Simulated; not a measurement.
# A GaN/AlN heterostructure: alignment and tunnelling, part 4 of 5

Aim: the band alignment of GaN/AlN and what a thin layer of the second crystal passes. The lead is GaN zinc blende(001) and the layer set into it AlN zinc blende(001), on a common net of side 3.217 Å (+0.0 % and +3.4 % against typed lattice constants near PBE's). Layer spacings come from each crystal relaxed along the normal on that net, and the joins take bond lengths estimated from both crystals. The first steps treat the bulk crystals alone. A measured valence offset exists (0.60 eV, GaN higher) and is compared at the end.

PBE DFT, plane waves, PAW files (the session's first sound run).

So far. Step 9 (Transmission through the layer, stack GaN 16 / AlN 10 …): At the listed wavevectors the lead's channels close after +0.06 eV and open again at +1.62 eV (grid energies). At +1.82 eV, 0.2 eV over the upper of these grid energies, the mean transmission is 0.019, and at -0.14 eV it is 0.073. In the worse lead the potential repeats within 1.5 meV, which the program lets pass. Step 11 (Aligning the bands): The valence offset is -0.72 eV.

### Step 12. The alignment as a diagram

This step: Band alignment, PBE DFT, plane waves, PAW files.

No new run: the edges on one scale.

Band alignment, in eV, zero at the valence edge of the left side:

```csv
,conduction bottom,valence top
GaN (PBE),1.54,0.00
AlN (PBE),2.24,-0.72
```

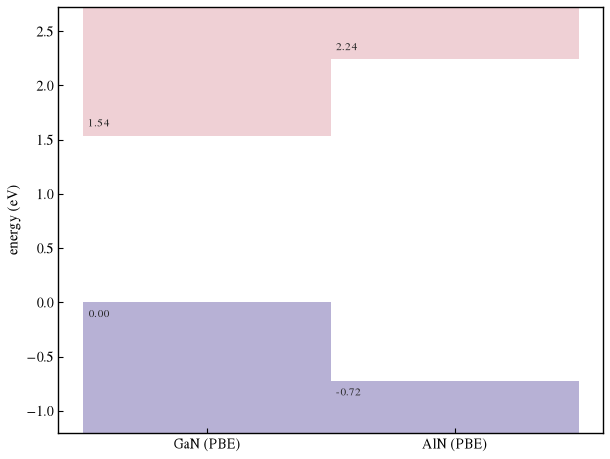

Band alignment. Shaded: valence and conduction bands.

### Step 13. Relaxation

This step: PBE DFT, plane waves, PAW files.

The stack is relaxed at a fixed cell, since the spacings at the joins were only estimated. The total length stays as laid. The atoms in the middle of the lead are held.

Input file input.yaml:

```yaml
crystal:
  lattice:
    - [3.217, 0.0, 0.0]
    - [0.0, 3.217, 0.0]
    - [1.6085, 1.6085, 28.7775274909]
  atoms:
    - { symbol: Ga, position: [0.0, 0.0, 0.0] }
    - { symbol: "N", position: [0.4802476557, -0.0197523443, 0.0395046886] }
    - { symbol: Ga, position: [0.4604953114, 0.4604953114, 0.0790093773] }
    - { symbol: "N", position: [-0.0592570329, 0.4407429671, 0.1185140659] }
    - { symbol: Ga, position: [-0.0790093773, -0.0790093773, 0.1580187545] }
    - { symbol: "N", position: [0.4012382784, -0.0987617216, 0.1975234432] }
    - { symbol: Ga, position: [0.3814859341, 0.3814859341, 0.2370281318] }
    - { symbol: "N", position: [-0.1382664102, 0.3617335898, 0.2765328204] }
    - { symbol: Ga, position: [-0.1580187545, -0.1580187545, 0.3160375091] }
    - { symbol: "N", position: [0.3222289012, -0.1777710988, 0.3555421977] }
    - { symbol: Ga, position: [0.3024765568, 0.3024765568, 0.3950468863] }
    - { symbol: "N", position: [-0.2172757875, 0.2827242125, 0.434551575] }
    - { symbol: Ga, position: [-0.2370281318, -0.2370281318, 0.4740562636] }
    - { symbol: "N", position: [0.2432195239, -0.2567804761, 0.5135609522] }
    - { symbol: Ga, position: [0.2234671796, 0.2234671796, 0.5530656408] }
    - { symbol: "N", position: [-0.2962851647, 0.2037148353, 0.5925703295] }
    - { symbol: Al, position: [-0.3152124288, -0.3152124288, 0.6304248576] }
    - { symbol: "N", position: [0.1663928853, -0.3336071147, 0.6672142293] }
    - { symbol: Al, position: [0.1479981995, 0.1479981995, 0.704003601] }
    - { symbol: "N", position: [-0.3703964863, 0.1296035137, 0.7407929727] }
    - { symbol: Al, position: [-0.3887911722, -0.3887911722, 0.7775823444] }
    - { symbol: "N", position: [0.092814142, -0.407185858, 0.8143717161] }
    - { symbol: Al, position: [0.0744194561, 0.0744194561, 0.8511610878] }
    - { symbol: "N", position: [-0.4439752297, 0.0560247703, 0.8879504595] }
    - { symbol: Al, position: [-0.4623699156, -0.4623699156, 0.9247398312] }
    - { symbol: "N", position: [0.0192353986, -0.4807646014, 0.9615292029] }
kpoints:
  mp_grid: { grid: [8, 8, 1] }
scf:
  occupations: { method: fixed }
  max_iter: 120
hamiltonian:
  xc: pbe
output:
  eigenvalues: false
  forces: true
relax:
  f_tol: 0.03
  max_steps: 40
  constraints: [{ sites: [2, 3, 4, 5, 6, 7, 8, 9, 10, 11, 12, 13] }]
```

Started as:

```bash
$ dft run input.yaml --threads 4 --pin off --max-ram 16384MiB --backend cpu --events-out ev --progress --plain --runs-dir out
```

Numbers of over 12 decimals in the logs are rounded to 6 here.

Output:

```text
[...]
settings of this run that can trade accuracy for cost: output.eigenvalues: false. Do not mix this run's numbers with those of runs without the same settings; the input reference describes each key
[...]
Crystal: 26 atoms, lattice volume = 297.821 Å³
Basis set: ecut = 420 eV, 5837 PW (Γ), exchange–correlation on 48×48×400 points (8 copies of the dense FFT grid, shifted against one another)
Bands: 118, of which v1, the nominal top of the filled ones, is band 92 counted from 1 (91 counted from 0)
Symmetry: 1 space group operations
k-points: 34 of 64 (time reversal used)
[...]
SCF iter   1: F=—  HF=-37964.127689 eV  |F-HF|=—  |Δ(HF+E_count)|=         —  Δρ=8.98e-4  dr2=2.76e-2  ethr=1.77e-3  ⟨swp⟩=5.0  Hψ=12873  notcnv=0  defer=792
[...]
SCF iter   6: F=-37964.124433 eV  HF=-37964.124433 eV  |F-HF|=3.33e-7  |Δ(HF+E_count)|=   1.15e-6  Δρ=1.72e-5  dr2=5.39e-7  ethr=4.38e-9  ⟨swp⟩=2.0  Hψ=11433  notcnv=0
SCF 1 converged in 6 iterations: F = -37964.124433 eV  dr2 = 5.39e-7
[...]
relax step   1: F+E_penalty+E_count = -37964.12443298 eV  Δ(F+E_penalty+E_count) = +0.000e0 eV  max|allowed force component| = 6.010e-1 eV/Å  Δτ_max = 0.0000 Å  (6 SCF iters, dr2 threshold 2.25e-5 eV, accepted)
[...]
SCF iter   5: F=-37964.143107 eV  HF=-37964.143110 eV  |F-HF|=2.57e-6  |Δ(HF+E_count)|=   1.54e-6  Δρ=3.57e-5  dr2=3.25e-6  ethr=1.23e-8  ⟨swp⟩=3.9  Hψ=11379  notcnv=0
SCF 2 converged in 5 iterations: F = -37964.143107 eV  dr2 = 3.25e-6
relax step   2: F+E_penalty+E_count = -37964.14310707 eV  Δ(F+E_penalty+E_count) = -1.867e-2 eV  max|allowed force component| = 2.735e-1 eV/Å  Δτ_max = 0.0254 Å  (5 SCF iters, dr2 threshold 2.26e-5 eV, accepted)
SCF iter   1: F=—  HF=-37964.148424 eV  |F-HF|=—  |Δ(HF+E_count)|=         —  Δρ=1.13e-3  dr2=4.81e-3  ethr=2.32e-5  ⟨swp⟩=3.5  Hψ=7685  notcnv=0  defer=714
[...]
SCF iter   5: F=-37964.147238 eV  HF=-37964.147239 eV  |F-HF|=1.17e-6  |Δ(HF+E_count)|=   3.56e-7  Δρ=2.43e-5  dr2=1.50e-6  ethr=2.54e-9  ⟨swp⟩=4.0  Hψ=13144  notcnv=0
SCF 3 converged in 5 iterations: F = -37964.147238 eV  dr2 = 1.50e-6
[...]
relax step   3: F+E_penalty+E_count = -37964.14723804 eV  Δ(F+E_penalty+E_count) = -4.131e-3 eV  max|allowed force component| = 4.411e-3 eV/Å  Δτ_max = 0.0186 Å  (5 SCF iters, dr2 threshold 4.67e-6 eV, accepted)
[...]
SCF iter   3: F=-37964.147239 eV  HF=-37964.147239 eV  |F-HF|=3.69e-8  |Δ(HF+E_count)|=   4.52e-8  Δρ=5.69e-6  dr2=9.04e-8  ethr=5.43e-11  ⟨swp⟩=3.9  Hψ=11262  notcnv=0
SCF 4 converged in 3 iterations: F = -37964.147239 eV  dr2 = 9.04e-8
relax step   4: F+E_penalty+E_count = -37964.14723899 eV  Δ(F+E_penalty+E_count) = -9.492e-7 eV  max|allowed force component| = 4.575e-3 eV/Å  Δτ_max = 0.0000 Å  (3 SCF iters, accepted)
SCF converged after 3 iterations
Free energy (F): -37964.147239 eV
[...]
Internal energy: -37964.147239 eV  (E = F + TS)
E sigma→0 (E₀):  -37964.147239 eV
Fermi energy:    8.391599 eV
[...]
--- Forces (eV/Å), atoms counted from 1 ---
  atom   1  Ga    -0.00000214     0.00000168     0.00222363
  atom   2  N      0.00000193    -0.00000261     0.00057726
  atom   3  Ga    -0.00001162    -0.00002332    -0.00437100
  atom   4  N     -0.00001444     0.00000010    -0.00203652
  atom   5  Ga     0.00000384    -0.00000559     0.00075371
  atom   6  N     -0.00000721     0.00000497    -0.00037443
  atom   7  Ga     0.00000594    -0.00000625     0.00021216
  atom   8  N     -0.00000597     0.00000628     0.00003856
  atom   9  Ga     0.00000569    -0.00000669    -0.00025481
  atom  10  N     -0.00000484     0.00000695     0.00045311
  atom  11  Ga     0.00000548    -0.00000553    -0.00078272
  atom  12  N     -0.00000213     0.00000901     0.00210663
  atom  13  Ga     0.00000936    -0.00000221     0.00347253
  atom  14  N      0.00001490     0.00002190    -0.00118500
  atom  15  Ga    -0.00000149     0.00000254     0.00315619
  atom  16  N      0.00000176     0.00000251    -0.00184483
  atom  17  Al     0.00000488    -0.00000275    -0.00182522
  atom  18  N     -0.00000094     0.00000753    -0.00021974
  atom  19  Al     0.00000364    -0.00000380     0.00114744
  atom  20  N     -0.00000223     0.00000237    -0.00007813
  atom  21  Al     0.00000416    -0.00000297    -0.00001771
  atom  22  N     -0.00000332     0.00000310    -0.00032605
  atom  23  Al     0.00000379    -0.00000316     0.00140760
  atom  24  N     -0.00000587     0.00000102     0.00145078
  atom  25  Al     0.00000440    -0.00000326    -0.00457504
  atom  26  N     -0.00000582    -0.00000179     0.00079730
  max |Σ_I F_I| component: 9.43e-5 eV/Å
--- Relaxed structure (4 steps of the walk, 4 accepted, 0 SCFs on fresh bases) ---
  F+E_penalty+E_count = -37964.14723899 eV   max|allowed force component| = 4.575e-3 eV/Å
  atoms:
    - { symbol: Ga, position: [4.546049381886156e-5, 4.4878852723398673e-5, -9.466699601405685e-5] }
    - { symbol: N, position: [0.480247, -0.019752, 0.039503] }
    - { symbol: Ga, position: [0.46049531135, 0.46049531135, 0.0790093773] }
    - { symbol: N, position: [-0.059257, 0.440743, 0.118514] }
    - { symbol: Ga, position: [-0.079009, -0.079009, 0.1580187545] }
    - { symbol: N, position: [0.401238, -0.098762, 0.197523] }
    - { symbol: Ga, position: [0.3814859341, 0.3814859341, 0.237028] }
    - { symbol: N, position: [-0.1382664102, 0.361734, 0.276533] }
    - { symbol: Ga, position: [-0.158019, -0.158019, 0.3160375091] }
    - { symbol: N, position: [0.322229, -0.177771, 0.355542] }
    - { symbol: Ga, position: [0.302477, 0.302477, 0.395047] }
    - { symbol: N, position: [-0.2172757875, 0.282724, 0.434552] }
    - { symbol: Ga, position: [-0.2370281318, -0.2370281318, 0.474056] }
    - { symbol: N, position: [0.243220, -0.256780, 0.5135609522] }
    - { symbol: Ga, position: [0.223425, 0.223423, 0.553154] }
    - { symbol: N, position: [-0.296533, 0.203467, 0.593071] }
    - { symbol: Al, position: [-0.314706, -0.314705, 0.629414] }
    - { symbol: N, position: [0.166934, -0.333065, 0.666132] }
    - { symbol: Al, position: [0.148534, 0.148534, 0.702932] }
    - { symbol: N, position: [-0.369867, 0.130134, 0.739733] }
    - { symbol: Al, position: [-0.388267, -0.388266, 0.776531] }
    - { symbol: N, position: [0.093334, -0.406665, 0.813330] }
    - { symbol: Al, position: [0.074933, 0.074935, 0.850129] }
    - { symbol: N, position: [-0.443470, 0.056531, 0.886935] }
    - { symbol: Al, position: [-0.461834, -0.461833, 0.923663] }
    - { symbol: N, position: [0.019997, -0.480002, 0.959999] }
[...]
```

Run time: 87 s. Hardware: 4 threads of Arm Neoverse V1, shared host; peak memory 1.5 GiB.

Relaxation path:

```csv
step,energy less that of the first step (eV),largest force component (eV/Å)
1,0.0000,0.6010
2,-0.0187,0.2735
3,-0.0228,0.0044
4,-0.0228,0.0046
```

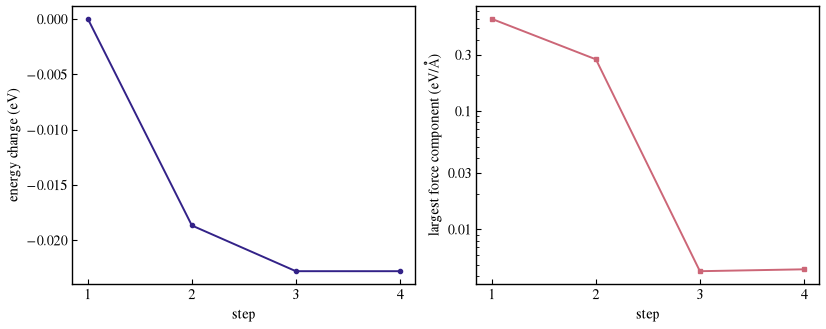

Energy and largest force along the relaxation.

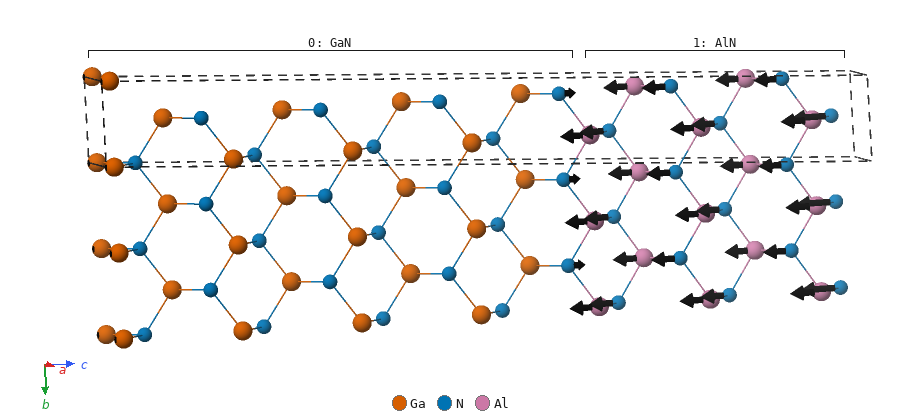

Displacements in the relaxation, exaggerated; the longest in the cell stands for 0.04 Å. Bonds to atoms that aren't drawn are left out. 1×3×1 cells are drawn. Some periodic images of atoms are drawn too.

The atoms that moved most (Å):

```csv
atom,dx,dy,dz,length
N26,0.000,0.000,-0.044,0.044
N18,0.000,0.000,-0.031,0.031
Al25,0.000,0.000,-0.031,0.031
Al19,0.000,0.000,-0.031,0.031
N20,0.000,0.000,-0.031,0.031
Al21,0.000,0.000,-0.030,0.030
N22,0.000,0.000,-0.030,0.030
Al23,0.000,0.000,-0.030,0.030
```

Final coordinates:

```xyz
26
Lattice="3.2170 0.0000 0.0000 0.0000 3.2170 0.0000 1.6085 1.6085 28.7775" Properties=species:S:1:pos:R:3 pbc="T T T"
Ga    0.0000    0.0000   -0.0027
N     1.6085    0.0000    1.1368
Ga    1.6085    1.6085    2.2737
N     0.0000    1.6085    3.4105
Ga    0.0000    0.0000    4.5474
N     1.6085    0.0000    5.6842
Ga    1.6085    1.6085    6.8211
N     0.0000    1.6085    7.9579
Ga    0.0000    0.0000    9.0948
N     1.6085    0.0000   10.2316
Ga    1.6085    1.6085   11.3685
N     0.0000    1.6085   12.5053
Ga    0.0000    0.0000   13.6422
N     1.6085    0.0000   14.7790
Ga    1.6085    1.6085   15.9184
N     0.0000    1.6085   17.0671
Al    0.0000    0.0000   18.1130
N     1.6085    0.0000   19.1696
Al    1.6085    1.6085   20.2287
N     0.0000    1.6085   21.2877
Al    0.0000    0.0000   22.3466
N     1.6085    0.0000   23.4056
Al    1.6085    1.6085   24.4646
N     0.0000    1.6085   25.5238
Al    0.0000    0.0000   26.5807
N     1.6085    0.0000   27.6264
```

Numbers from this step:

- free energy: -37964.1472 eV
- Fermi energy: 8.392 eV

The largest force component on a free atom ends at 0.0046 eV/Å.

### Step 14. T(E) with relaxed joins, stack GaN 16 / AlN 10, barrier thickness 10.64 Å

This step: PBE DFT, plane waves, PAW files; ballistic transmission by layer matching, the first crystal as both leads.

T(E) again on the relaxed positions.

Input file input.yaml:

```yaml
crystal:
  lattice:
    - [3.217, 0.0, 0.0]
    - [0.0, 3.217, 0.0]
    - [1.6085, 1.6085, 28.7775274909]
  atoms:
    - { symbol: Ga, position: [4.54605e-05, 4.48789e-05, -9.4667e-05] }
    - { symbol: "N", position: [0.4802468266, -0.0197518898, 0.0395029292] }
    - { symbol: Ga, position: [0.4604953114, 0.4604953114, 0.0790093773] }
    - { symbol: "N", position: [-0.0592570329, 0.4407429671, 0.1185140659] }
    - { symbol: Ga, position: [-0.0790093772, -0.0790093772, 0.1580187545] }
    - { symbol: "N", position: [0.4012382784, -0.0987617216, 0.1975234432] }
    - { symbol: Ga, position: [0.3814859341, 0.3814859341, 0.2370281318] }
    - { symbol: "N", position: [-0.1382664102, 0.3617335898, 0.2765328204] }
    - { symbol: Ga, position: [-0.1580187545, -0.1580187545, 0.3160375091] }
    - { symbol: "N", position: [0.3222289012, -0.1777710989, 0.3555421977] }
    - { symbol: Ga, position: [0.3024765569, 0.3024765569, 0.3950468863] }
    - { symbol: "N", position: [-0.2172757875, 0.2827242125, 0.434551575] }
    - { symbol: Ga, position: [-0.2370281318, -0.2370281318, 0.4740562636] }
    - { symbol: "N", position: [0.2432195239, -0.2567804761, 0.5135609522] }
    - { symbol: Ga, position: [0.2234246529, 0.2234230968, 0.553154378] }
    - { symbol: "N", position: [-0.2965333725, 0.203466917, 0.5930705156] }
    - { symbol: Al, position: [-0.3147061206, -0.3147050548, 0.6294136678] }
    - { symbol: "N", position: [0.166934225, -0.3330653114, 0.666132448] }
    - { symbol: Al, position: [0.1485335853, 0.1485344977, 0.7029323797] }
    - { symbol: "N", position: [-0.3698668447, 0.1301337328, 0.7397328011] }
    - { symbol: Al, position: [-0.3882666158, -0.3882656232, 0.7765311118] }
    - { symbol: "N", position: [0.0933339198, -0.4066653979, 0.8133296241] }
    - { symbol: Al, position: [0.0749334254, 0.0749345242, 0.8501293864] }
    - { symbol: "N", position: [-0.4434695128, 0.0565312414, 0.8869348216] }
    - { symbol: Al, position: [-0.4618343681, -0.461832929, 0.9236627099] }
    - { symbol: "N", position: [0.0199969262, -0.4800022389, 0.959999361] }
kpoints:
  mp_grid: { grid: [8, 8, 1] }
scf:
  occupations: { method: fixed }
  max_iter: 120
hamiltonian:
  xc: pbe
output:
  eigenvalues: true
  transmission:
    leads: [[7, 9]]
    kpoints: [[0.0, 0.0]]
    e_range: [-1.5, 3.5]
    de: 0.06
  write_potential: true
  write_density: true
  volumetric_format: npy
checkpoint:
  write: relaxed.run
  compress: false
  write_wavefunctions: false
```

Output:

```text
Warning: the atoms were moved onto the symmetric positions of the space group found under crystal.symmetry.tolerance 1.0e-5 (fractional; no operation is sought that the atoms, as they stand in a round, miss by more than twice it, and no atom is moved by as much as it), and the run uses the moved positions. Before a round's move an operation carried an atom to 3.09e-4 Å from where it should land, the largest such dist [...]
[...]
Crystal: 26 atoms, lattice volume = 297.821 Å³
Basis set: ecut = 420 eV, 5837 PW (Γ)
Bands: 118, of which v1, the nominal top of the filled ones, is band 92 counted from 1 (91 counted from 0)
Symmetry: 2 space group operations
k-points: 21 of 64 (time reversal used)
[...]
SCF iter   1: F=—  HF=-37964.147695 eV  |F-HF|=—  |Δ(HF+E_count)|=         —  Δρ=8.33e-4  dr2=1.31e-2  ethr=1.77e-3  ⟨swp⟩=4.9  Hψ=8130  notcnv=0  defer=487
[...]
SCF iter   7: F=-37964.147250 eV  HF=-37964.147250 eV  |F-HF|=2.12e-8  |Δ(HF+E_count)|=   3.93e-7  Δρ=4.84e-6  dr2=5.71e-8  ethr=5.43e-11  ⟨swp⟩=14.6  Hψ=12280  notcnv=0
SCF 1 converged in 7 iterations: F = -37964.147250 eV  dr2 = 5.71e-8
[...]
transmission: 7 of 38 steps passed
transmission: 11 of 38 steps passed
[...]
transmission: 38 of 38 steps passed
SCF converged after 7 iterations
Free energy (F): -37964.147250 eV
[...]
Internal energy: -37964.147250 eV  (E = F + TS)
E sigma→0 (E₀):  -37964.147250 eV
Fermi energy:    8.391622 eV
[...]
--- Band table (eV; the first three rows and the last of 21) ---
  k-point 0: bands = [... 88 lower, 8.1743, 8.3255, 8.3916, 8.3916, 10.2904, 11.0188, 11.2656, 11.5318, ... 22 higher]
  k-point 1: bands = [... 88 lower, 8.1524, 8.1828, 8.2467, 8.3527, 11.0737, 11.4872, 11.7717, 11.9730, ... 22 higher]
  k-point 2: bands = [... 88 lower, 7.8719, 7.8933, 8.0610, 8.2129, 12.2298, 12.3210, 12.5782, 12.8095, ... 22 higher]
  k-point 20: bands = [... 88 lower, 6.1012, 6.1143, 6.1171, 6.1262, 11.4806, 11.5159, 11.8802, 12.1477, ... 22 higher]
--- Transmission ---
  basis      : 89 plane waves across, 38 finite elements along
  points     : 1, as listed
[...]
channels       : 0.000000e0 a spin
[...]
slowest decay  : 0.1184 /Å at (0.0000, 0.0000)
  junction   : crystal 0 to crystal 0, 9.04 to 35.54 Å
    transmission   : 0.000000e0 a spin
[...]
```

Wall time 31 s (4 threads); peak memory 1.3 GiB.

Numbers from this step:

```
gap on the k-mesh                : 1.899 eV
potential step in the lower lead : 0.4 meV
```

One spin. Transmission, mean over the listed wavevectors against energy, zero at the highest filled level on the SCF mesh:

```csv
energy (eV),"transmission, mean over the listed wavevectors"
-1.5000,2.87
-1.2600,2.58
-1.0200,2.45
-0.9000,2.67
-0.7800,1.23
-0.4800,0.301
-0.2400,0.171
0.0000,0.0637
0.2400,0
0.4800,0
0.7200,0
1.0200,0
1.2600,0
1.5000,0
1.7400,0.00806
1.9800,0.0224
2.2200,0.0381
2.5200,0.0640
2.7600,0.0798
3.0000,0.220
3.2400,0.336
```

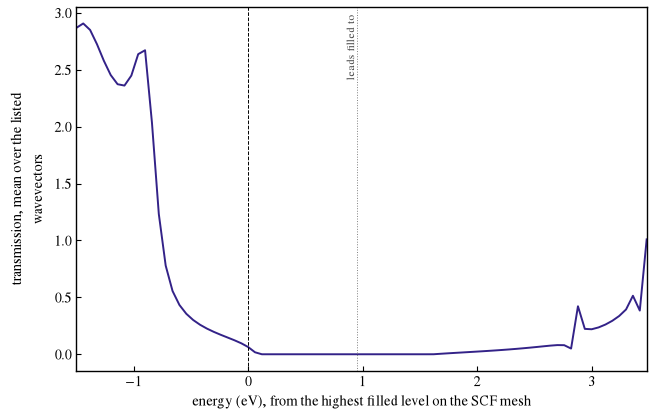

Transmission, mean over the listed wavevectors against energy.

At the listed wavevectors the lead's channels close after +0.06 eV and open again at +1.62 eV (grid energies). At +1.82 eV, 0.2 eV over the upper of these grid energies, the mean transmission is 0.013, and at -0.14 eV it is 0.13. In the worse lead the potential repeats within 0.4 meV, which the program lets pass.

### Step 15. Band offsets on the relaxed joins

This step: Band offsets by the line-up of averaged potentials, PBE DFT, plane waves, PAW files.

The spacings at the joins set the interface dipole, so the alignment is repeated on the relaxed stack.

Input file align.yaml:

```yaml
offset:
  left: { bulk: { run: GaN.run }, window: [6.229, 10.776], period: 2.2737 }
  right: { bulk: { run: AlN.run }, window: [21.158, 24.703], period: 2.1174 }
  interface: { run: relaxed.run, axis: 3 }
```

Started as:

```bash
$ dft align-bands align.yaml -- --threads 4 --pin off
```

Output:

```text
valence offset -0.504 eV, conduction offset +0.922 eV (right less left)
[...]
line-up +0.1566 eV
```

The job ended after 0.08 s (4 threads).

Numbers from this step:

| Property | Result |
| --- | --- |
| valence-band offset | -0.5036 eV |
| conduction-band offset | 0.9221 eV |
| line-up of the mean potentials | 0.1566 eV |
| climb of the potential across the left window | -1.96e-4 eV |
| climb of the potential across the right window | -0.001750 eV |

The valence offset is -0.50 eV. Inside the windows the averaged potential varies by 0.0024 eV at most, within the program's limit of 0.03 eV. By hand: the valence edge lies +4.103 eV from the mean potential in the first crystal and +3.443 eV in the second, and the means differ by +0.157 eV across the join, so the offset is (+3.443) − (+4.103) + (+0.157) = -0.504 eV.

(Continued in part 5 of 5.)

[Logs are printed without paths, hosts, clocks, repeated set-up lines and the standing remarks that a program may print on its own settings, such as how far it seeks lower states.]

[Hosts, paths, dates, database ids (printed as entryN), source tags and the programs' standing remarks are cut or masked in the printed files.]
